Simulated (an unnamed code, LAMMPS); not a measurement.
# Relaxing amorphous 35La2O3-65GeO2 (mol %) (96 atoms), part 3 of 3

How does amorphous 35La2O3-65GeO2 (mol %) (96 atoms) relax, and what do bonds, charges and levels look like afterwards?

unnamed code; Kohn-Sham DFT, PBE, PAW (set soft_2), plane waves.

The cell: 18 La, 17 Ge and 61 O. The quench rate of 50 K/ps is orders of magnitude faster than experiment. The starting topology of bonds comes from the classical model. The Brillouin zone is sampled at Γ only, in a cell whose shortest periodic width is 12 Å. The levels lack spin–orbit coupling.

So far. Step 4 (Relaxation): The relaxation changed the energy by -64.1 meV/atom, and atoms moved by 0.50 Å r.m.s., 1.3 Å at most.

**6. Single point at the relaxed geometry**

One more single point at the end of the walk gives the fuller output and checks the residual forces.

Contents of input.yaml:

```yaml
crystal:
  lattice:
    - [11.70239, 0.0, 0.0]
    - [0.0, 11.70239, 0.0]
    - [0.0, 0.0, 11.70239]
  atoms:
    - { symbol: La, position: [0.47251, 0.62866, 0.70975] }
    - { symbol: La, position: [0.12559, 0.36166, 0.00359] }
    - { symbol: La, position: [0.43868, 0.45365, 0.09856] }
    - { symbol: La, position: [0.48552, 0.72713, 0.30973] }
    - { symbol: La, position: [0.3459, 0.09472, 0.06283] }
    - { symbol: La, position: [0.81469, 0.44241, 0.21703] }
    - { symbol: La, position: [0.73672, 0.18582, 0.50185] }
    - { symbol: La, position: [0.15461, 0.87939, 0.282] }
    - { symbol: La, position: [0.271, 0.74995, 0.02045] }
    - { symbol: La, position: [0.83045, 0.66316, 0.71703] }
    - { symbol: La, position: [0.15371, 0.5445, 0.26125] }
    - { symbol: La, position: [0.94994, 0.25273, 0.73843] }
    - { symbol: La, position: [0.97496, 0.64853, 0.018] }
    - { symbol: La, position: [0.23528, 0.32512, 0.60617] }
    - { symbol: La, position: [0.83222, 0.70172, 0.38884] }
    - { symbol: La, position: [0.97892, 0.93697, 0.58337] }
    - { symbol: La, position: [0.71782, 0.00575, 0.78172] }
    - { symbol: La, position: [0.65043, 0.11565, 0.19839] }
    - { symbol: Ge, position: [0.98528, 0.88782, 0.89185] }
    - { symbol: Ge, position: [0.90086, 0.99455, 0.27589] }
    - { symbol: Ge, position: [0.66346, 0.39592, 0.67338] }
    - { symbol: Ge, position: [0.40238, 0.04811, 0.73665] }
    - { symbol: Ge, position: [0.66003, 0.85525, 0.55169] }
    - { symbol: Ge, position: [0.12656, 0.53323, 0.79227] }
    - { symbol: Ge, position: [0.55237, 0.87141, 0.01714] }
    - { symbol: Ge, position: [0.76933, 0.82136, 0.09299] }
    - { symbol: Ge, position: [0.57389, 0.48845, 0.42802] }
    - { symbol: Ge, position: [0.79436, 0.28231, 0.96258] }
    - { symbol: Ge, position: [0.17006, 0.69127, 0.57066] }
    - { symbol: Ge, position: [0.44802, 0.26354, 0.3438] }
    - { symbol: Ge, position: [0.66702, 0.5341, 0.95648] }
    - { symbol: Ge, position: [0.30752, 0.8996, 0.52121] }
    - { symbol: Ge, position: [0.92415, 0.44153, 0.47671] }
    - { symbol: Ge, position: [0.16581, 0.09353, 0.8265] }
    - { symbol: Ge, position: [0.44561, 0.31545, 0.80104] }
    - { symbol: O, position: [0.75554, 0.26324, 0.10869] }
    - { symbol: O, position: [0.03651, 0.36906, 0.5488] }
    - { symbol: O, position: [0.3968, 0.99861, 0.59359] }
    - { symbol: O, position: [0.9428, 0.30489, 0.94234] }
    - { symbol: O, position: [0.79689, 0.33435, 0.64634] }
    - { symbol: O, position: [0.16612, 0.94387, 0.49223] }
    - { symbol: O, position: [0.88641, 0.86545, 0.77884] }
    - { symbol: O, position: [0.60485, 0.37755, 0.52812] }
    - { symbol: O, position: [0.27247, 0.92509, 0.12665] }
    - { symbol: O, position: [0.02864, 0.0289, 0.85095] }
    - { symbol: O, position: [0.99879, 0.48078, 0.12161] }
    - { symbol: O, position: [0.20291, 0.56832, 0.66153] }
    - { symbol: O, position: [0.29898, 0.77268, 0.61139] }
    - { symbol: O, position: [0.28212, 0.99438, 0.81986] }
    - { symbol: O, position: [0.59727, 0.77905, 0.66718] }
    - { symbol: O, position: [0.24824, 0.41021, 0.1467] }
    - { symbol: O, position: [0.52369, 0.02997, 0.81677] }
    - { symbol: O, position: [0.13322, 0.15923, 0.6943] }
    - { symbol: O, position: [0.37164, 0.63402, 0.17162] }
    - { symbol: O, position: [0.77735, 0.1631, 0.87329] }
    - { symbol: O, position: [0.13017, 0.38078, 0.78724] }
    - { symbol: O, position: [0.8316, 0.70351, 0.17131] }
    - { symbol: O, position: [0.10017, 0.79439, 0.90985] }
    - { symbol: O, position: [0.83298, 0.34568, 0.39837] }
    - { symbol: O, position: [0.94068, 0.88258, 0.37464] }
    - { symbol: O, position: [0.98424, 0.57698, 0.81136] }
    - { symbol: O, position: [0.52624, 0.00922, 0.07895] }
    - { symbol: O, position: [0.50002, 0.40987, 0.31424] }
    - { symbol: O, position: [0.77274, 0.63885, 0.92744] }
    - { symbol: O, position: [0.4224, 0.30423, 0.94807] }
    - { symbol: O, position: [0.43122, 0.21548, 0.19861] }
    - { symbol: O, position: [0.18094, 0.66688, 0.42346] }
    - { symbol: O, position: [0.63994, 0.81051, 0.40906] }
    - { symbol: O, position: [0.04077, 0.74912, 0.61601] }
    - { symbol: O, position: [0.36664, 0.19916, 0.72865] }
    - { symbol: O, position: [0.6504, 0.49607, 0.10319] }
    - { symbol: O, position: [0.12248, 0.7117, 0.16319] }
    - { symbol: O, position: [0.91305, 0.85282, 0.02262] }
    - { symbol: O, position: [0.48424, 0.59566, 0.48376] }
    - { symbol: O, position: [0.57454, 0.18197, 0.37283] }
    - { symbol: O, position: [0.68376, 0.55735, 0.34937] }
    - { symbol: O, position: [0.19234, 0.17242, 0.95168] }
    - { symbol: O, position: [0.36068, 0.86578, 0.38377] }
    [... 12 atom lines left out ...]
    - { symbol: O, position: [0.96318, 0.52847, 0.35169] }
    - { symbol: O, position: [0.52361, 0.5532, 0.90926] }
    - { symbol: O, position: [0.61031, 0.78989, 0.13683] }
    - { symbol: O, position: [0.81166, 0.10012, 0.33816] }
    - { symbol: O, position: [0.72875, 0.40352, 0.89525] }
    - { symbol: O, position: [0.78156, 0.94852, 0.18426] }
kpoints:
  mp_grid: { grid: [1, 1, 1] }
hamiltonian:
  xc: pbe
scf:
  occupations: { method: gaussian, width: 0.05 }
output:
  forces: true
  stress: true
  populations: true
  dos:
    method: { smearing: { sigma: 0.1 } }
    de: 0.1
    projected: { site_lists: { Ge: [Ge], La: [La], O: [O] } }
  eigenvalues: true
  write_density: true
  write_potential: true
  volumetric_format: npy
  elf: true
```

On the command line:

```sh
> dft run input.yaml --threads 8 --pin off --max-ram 15872MiB --backend cpu --events-out ev --progress --plain --runs-dir out
```

Numbers of over 12 decimals in the logs are rounded to 6 here.

What it wrote:

```text
La: projections on atomic orbitals take those of the free atom [Kr 4d10] 4f0 5s2 5p6 5d1 6s2, of charge +0.00 (hamiltonian.pseudopotentials.projection_atoms); the dataset's partial waves leave at most 1.9e-5 of an orbital's norm unspanned inside its sphere
[...]
Crystal: 96 atoms, lattice volume = 1602.595 Å³
Basis set: ecut = 420 eV, 31439 PW (Γ), exchange–correlation on 160×160×160 points (8 copies of the dense FFT grid, shifted against one another)
Bands: 497, of which v1, the nominal top of the filled ones, is band 401 counted from 1 (400 counted from 0)
Symmetry: 1 space group operations
[...]
k-points: 1
[...]
SCF iter   1: F=—  HF=-220216.516630 eV  |F-HF|=—  |Δ(HF+E_count)|=         —  Δρ=3.04e-3  dr2=1.64e-1  ethr=1.77e-3  ⟨swp⟩=5.0  Hψ=2000  notcnv=0
[...]
SCF iter  10: F=-220216.518918 eV  HF=-220216.518918 eV  |F-HF|=2.27e-8  |Δ(HF+E_count)|=   1.36e-7  Δρ=1.56e-6  dr2=5.00e-8  ethr=1.25e-11  ⟨swp⟩=17.0  Hψ=4160  notcnv=0
SCF 1 converged in 10 iterations: F = -220216.518918 eV  dr2 = 5.00e-8
[...]
WARN: The input density's exchange-correlation potential varies sharply where the density is thin. Do not read a vacuum level from v_tot or v_xc, or from such a field of the output density. On a cell that repeats whose density bears no net charge and no dipole along the vacuum's axis use v_es (v_loc + v_h of the components); [...]
SCF converged after 10 iterations
Free energy (F): -220216.518918 eV
[...]
Internal energy: -220216.518918 eV  (E = F + TS)
E sigma→0 (E₀):  -220216.518918 eV
Fermi energy:    7.511597 eV
[...]
--- Forces (eV/Å), atoms counted from 1 ---
  atom   1  La    -0.00107555    -0.00048361     0.00240335
  atom   2  La     0.00128039     0.00567872     0.00447395
  atom   3  La    -0.00117432    -0.00067582    -0.00031557
  atom   4  La    -0.00397029    -0.00228730    -0.01208036
  atom   5  La     0.00303377    -0.00012492     0.00011401
  atom   6  La    -0.00045328     0.00152861    -0.00023889
  atom   7  La    -0.00009608     0.00367820    -0.00545919
  atom   8  La     0.00249236     0.00108509    -0.00121965
  atom   9  La     0.00492383    -0.01083523     0.00416460
  atom  10  La    -0.00158853     0.00234737     0.00445739
  atom  11  La    -0.00377787     0.00304362    -0.00722676
  atom  12  La    -0.00067113     0.00718064     0.00280794
  atom  13  La    -0.01033525    -0.00561200     0.00454440
  atom  14  La     0.00116637     0.00304480     0.00014604
[...]
atom  95  O      0.00615842    -0.00373953     0.00002091
  atom  96  O     -0.00094296    -0.00208412    -0.00287775
  max |Σ_I F_I| component: 6.65e-5 eV/Å
--- Stress (GPa, compression-positive) ---
       -0.545381      -0.259455       0.442324
       -0.259455      -0.378512       0.724423
        0.442324       0.724423      -1.291346
  P = ⅓ Tr σ = -0.7384 GPa (-7.384 kbar)
--- Band table (eV) ---
[...]
--- Löwdin populations: 96 sites ---
  site symbol       q [e]
     0     La      9.7745
     1     La      9.9864
     2     La      9.9010
[...]
95      O      6.6967
  spilling = 0.003950 (of n_electrons = 802.000000)
```

It took 19 s on 8 threads of Arm Neoverse V2, shared host; peak memory 2.5 GiB; 2.3 min of CPU time.

The program notes that the exchange-correlation potential is rough where the density is thin.

The run gave:

```
free energy                                      : -220216.5189 eV
free energy per atom                             : -2293.9221 eV/atom
SCF cycles                                       : 10
pressure                                         : -0.7384 GPa
r.m.s. force component                           : 0.00413 eV/Å
longest force                                    : 0.02248 eV/Å
Fermi energy                                     : 7.512 eV
gap (highest filled to lowest empty level) : 3.211 eV
spilling of the projection                       : 0.00395
```

Löwdin charges by element and coordination (they lack the spilled electrons, 0.033 e an atom on average):

```
element  coordination  atoms  mean charge (e)  spread   least    most
     Ge           all     17             1.46  0.0198    1.43    1.51
     Ge             4     16             1.46  0.0205    1.43    1.51
     Ge             5      1             1.46       0    1.46    1.46
     La           all     18             1.10  0.0613   0.981    1.23
     La             6      7             1.09  0.0593    1.01    1.17
     La             7      8             1.12  0.0515    1.07    1.23
     La             8      3             1.04  0.0495   0.981    1.10
      O           all     61           -0.680  0.0442  -0.753  -0.553
      O             2      7           -0.713  0.0201  -0.753  -0.686
      O             3     39           -0.683  0.0397  -0.740  -0.559
      O             4     15           -0.655  0.0502   -0.72  -0.553
```

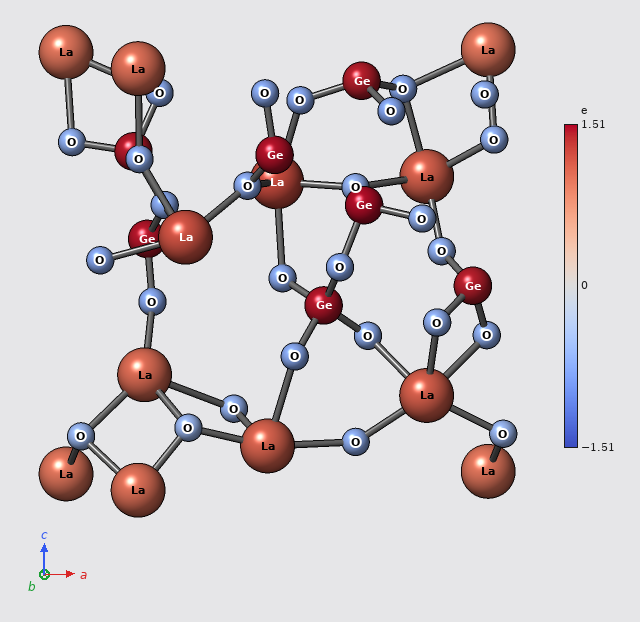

Atoms coloured by Löwdin charge. Drawn is a slice 5 Å thick, seen along the normal of the ac plane. Bonds to atoms that aren't drawn are left out.

States in the cell by windows of 1 eV, zero at the Fermi level; the larger projections on atomic orbitals stand beside the total:

```
from (eV)  to (eV)  total    O p  La f  La d
      -10       -9    9.1    4.9   0.0   0.1
       -9       -8   10.5    5.6   0.0   0.2
       -8       -7   14.4    7.6   0.1   0.4
       -7       -6   11.2    7.7   0.0   0.4
       -6       -5   41.6   29.7   0.3   2.5
       -5       -4   47.2   36.2   0.4   2.9
       -4       -3   88.9   75.4   0.9   7.7
       -3       -2  116.5  104.3   2.2   5.4
       -2       -1   26.6   24.2   0.7   0.7
       -1        1    0.0    0.0   0.0   0.0
        1        2    2.0    0.3   0.1   0.1
        2        3   70.7    2.8  56.4   4.8
```

Between -26 and -10 eV lie 400 more states.

The stored curve holds about 766 of the 802 electrons; the rest, give or take the few that broadening carries across the Fermi level, lie in deeper levels below its range.

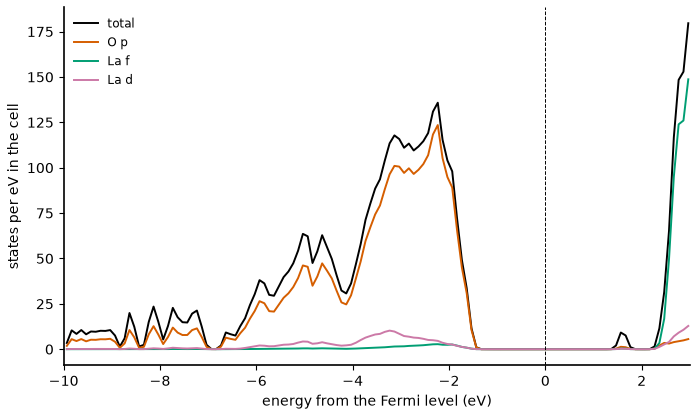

Total and projected density of states, with the broadening of the input.

The levels nearest the highest filled one (over half full), pooled over k-points and spins:

```
level less the highest filled one (eV)  occupation
                                -0.232           2
                                -0.161           2
                                -0.135           2
                               -0.0976           2
                               -0.0393           2
                                     0           2
                                  3.21           0
                                  4.03           0
                                  4.10           0
                                  4.16           0
                                  4.18           0
                                  4.22           0
```

Mean Löwdin charges: Ge +1.46, La +1.10, O -0.68 e (they miss 0.40 % of the electrons, so they add up to more than the cell's charge). The largest share in the top eV of filled states is O p (91 % of the projected weight), and in the lowest eV of empty states La f (56 % of the projected weight).

Local excerpt of 9 atoms (numbers count through the whole input) about La10, which has 8 bonded neighbours where the commonest count for La is 7; x, y, z are measured from there.

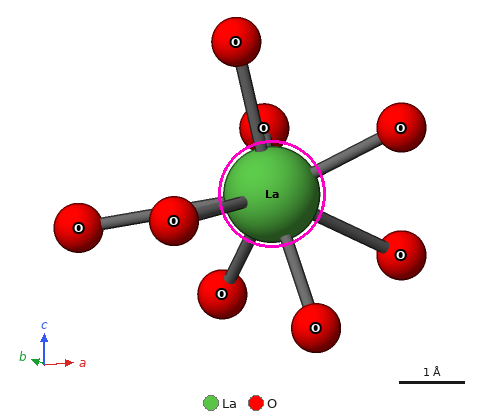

The atoms of the table, within 3.1 Å (arrows a, b, c point along x, y, z); some may hide others; the central atom is ringed.

```
atom      x      y      z  distance (Å)  bonds  Löwdin charge (e)
La10   0.00   0.00   0.00          0.00      8               1.10
 O80   0.33  -1.22  -1.97          2.34      3              -0.66
 O61   1.80  -1.01   1.10          2.34      3              -0.66
 O86  -0.25   1.70  -1.77          2.47      4              -0.63
 O82  -2.07  -1.43  -0.16          2.52      3              -0.64
 O42   0.65   2.37   0.72          2.56      4              -0.68
 O64  -0.68  -0.28   2.46          2.57      3              -0.71
 O69   2.46   1.01  -1.18          2.91      3              -0.69
 O50  -2.73   1.36  -0.58          3.10      4              -0.70
```

The column of bonds counts only the pairs O-La within 3.33 Å, O-Ge within 2.27 Å; other neighbours, such as metal atoms beside each other in a compound, aren't counted, and periodic images can show an atom twice.

**7. Results**

| Property | Result |
| --- | --- |
| energy change in the relaxation | -64.15 meV/atom |
| r.m.s. displacement | 0.4964 Å |
| largest displacement | 1.282 Å |
| free energy per atom | -2293.9221 eV/atom |
| pressure | -0.7384 GPa |
| r.m.s. force component | 0.00413 eV/Å |
| gap (highest filled to lowest empty level) | 3.211 eV |
| wall time of the 3 DFT runs | 3.4 min |

Relaxation lowers the energy by 64.1 meV/atom and moves atoms by 0.50 Å r.m.s.; the r.m.s. force component goes from 0.70 to 0.0041 eV/Å. By the final cutoffs 6 of 181 bonded pairs parted and 16 joined. First to last step the energy falls by 6.158 eV; the largest move, 1.28 Å, is that of O74, with 1 other atom within 2 % of it. The O-La bonds change most in mean length: from 2.521 Å (spread 0.214) to 2.552 Å (spread 0.222), and their number from 110 to 122. Counting bonds as in the table, 94 % of Ge atoms have 4, 44 % of La atoms have 7 and 64 % of O atoms have 3 bonded neighbours. Counting bonds to Ge alone, not to La, 23 % of the oxygens join two of these atoms and 67 % one; 10 % join none. The highest filled and lowest empty levels differ by 3.21 eV (at Γ alone); a semilocal functional tends to put such gaps too low. In a disordered cell it changes from sample to sample, and tail or defect levels can set it.

**Limits.** The network of bonds at the start is that of the classical potential that made the cell; in DFT 6 of its 181 bonded pairs passed out of the cutoffs and 16 came within them.

[Logs are printed without paths, hosts, clocks, repeated set-up lines and the standing remarks that a program may print on its own settings, such as how far it seeks lower states.]

[Hosts, paths, dates, database ids (printed as entryN), source tags and the programs' standing remarks are cut or masked in the printed files.]
